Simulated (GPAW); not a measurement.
Consider ZnSe (zinc-blende (ZnS)1-x(ZnSe)x, x = 1, F-43m).

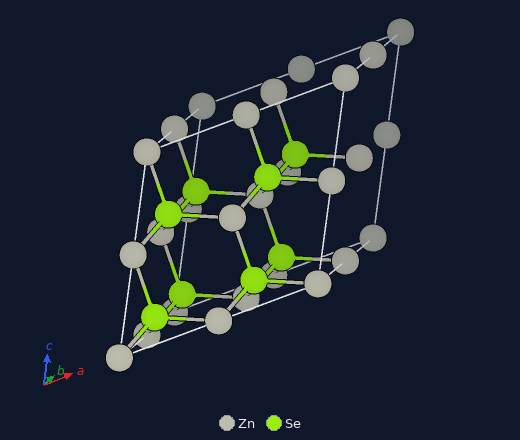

The structure (zinc light grey, selenium green). Bonds to atoms that aren't drawn are left out. Some periodic images of atoms are drawn too.

```xyz
16
Lattice="0.0000 5.6680 5.6680 5.6680 0.0000 5.6680 5.6680 5.6680 0.0000" Properties=species:S:1:pos:R:3 pbc="T T T"
Zn    0.0000    0.0000    0.0000
Se    1.4170    1.4170    1.4170
Zn    2.8340    2.8340    0.0000
Se    4.2510    4.2510    1.4170
Zn    2.8340    0.0000    2.8340
Se    4.2510    1.4170    4.2510
Zn    5.6680    2.8340    2.8340
Se    7.0850    4.2510    4.2510
Zn    0.0000    2.8340    2.8340
Se    1.4170    4.2510    4.2510
Zn    2.8340    5.6680    2.8340
Se    4.2510    7.0850    4.2510
Zn    8.5020    8.5020    5.6680
Se    4.2510    4.2510    7.0850
Zn    5.6680    5.6680    5.6680
Se    7.0850    7.0850    7.0850
```

Absorber: atom 1, with 4 Se at 2.45 Å (tetrahedral). Method: GPAW, LDA, excited-electron core hole (neutral cell), 16-atom cell with 8.0 Å between holes, 4×4×4 k points, dipole transitions, Gaussian full width 1.67 eV up to 4 eV, rising linearly to 3.5 eV at 25 eV.

**Question.** Predict the near-edge structure at the Zn K edge.

Main maxima up to 28 eV above the zero (height): 5.2 eV (2.08), 8.8 eV (1.03), 12.8 eV (1.29) and 18.4 eV (0.85). A K edge sees empty p states on the absorber. The total-energy difference is 9673.07 eV. One term is added: -30.82 eV, since the hole is spin-paired here and a spin-polarised one costs that much less in the free atom (computed apart). The photon energy is then 9642.25 eV. The tabulated edge of the element is 9659 eV. The functional leaves an error in such absolute values: in the free atom LDA prices this hole 19.1 eV below PBE (computed apart), and PBE is itself good to a few eV.

The Zn K spectrum (energy from the bottom of the conduction band, which holds the excited electron; intensity scaled to a mean of 1 over the first 20 eV):

| E (eV) | intensity |
| --- | --- |
| -2.0 | 0.00 |
| -0.5 | 0.00 |
| 1.0 | 0.15 |
| 2.5 | 0.85 |
| 4.0 | 1.48 |
| 5.5 | 1.98 |
| 7.0 | 1.02 |
| 8.5 | 1.02 |
| 10.0 | 0.89 |
| 11.5 | 1.07 |
| 13.0 | 1.28 |
| 14.5 | 1.00 |
| 16.0 | 0.76 |
| 17.5 | 0.80 |
| 19.0 | 0.82 |
| 20.5 | 0.72 |
| 22.0 | 0.80 |
| 23.5 | 0.83 |
| 25.0 | 0.84 |
| 26.5 | 0.88 |
| 28.0 | 0.89 |

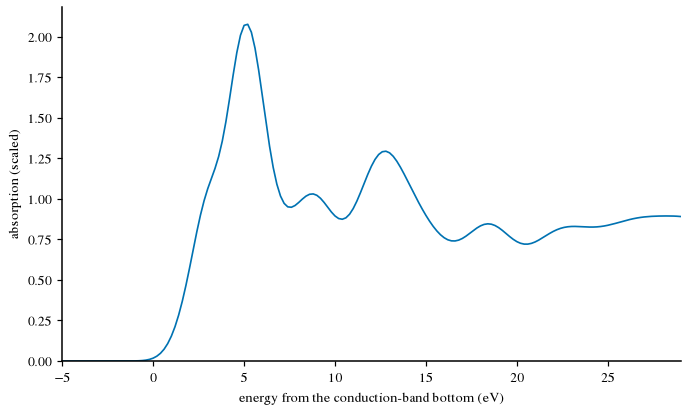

The Zn K edge.

The script folds with a Gaussian, whereas the core hole's own line is a Lorentzian, so the onset is too steep and the first peak too high. Lifetime broadening is put in by hand, and intensities beyond about 20 eV depend on it and on the partial waves.

What the underlying runs cost (GPAW, LDA, ZnSe, 16 atoms, cutoff 400 eV), all on 4 MPI ranks of Intel Xeon at 2.60GHz (Ice Lake), shared host:

| run | k-mesh | spectrum's k-mesh | empty bands | core hole | wall time |
| --- | --- | --- | --- | --- | --- |
| SCF | 4×4×4 | – | – | – | 38 s |
| core-level spectrum | 3×3×3 | 4×4×4 | 186 | XCH | 88 s |

[Banner, clock and machine lines of the logs are left out without a mark of their own.]

[Logs are printed without paths, hosts, clocks, repeated set-up lines and the standing remarks that a program may print on its own settings, such as how far it seeks lower states.]

[Hosts, paths, dates, database ids (printed as entryN), source tags and the programs' standing remarks are cut or masked in the printed files.]

[Lists of maxima count a maximum above −3 eV only where it reaches 4 % of the highest in the window and stands out from its surroundings by 2 % of it (1.5 % where it reaches 55 %); shoulders and weaker maxima are passed over, and of the rest the first, up to two pre-edge ones and the few strongest are named.]
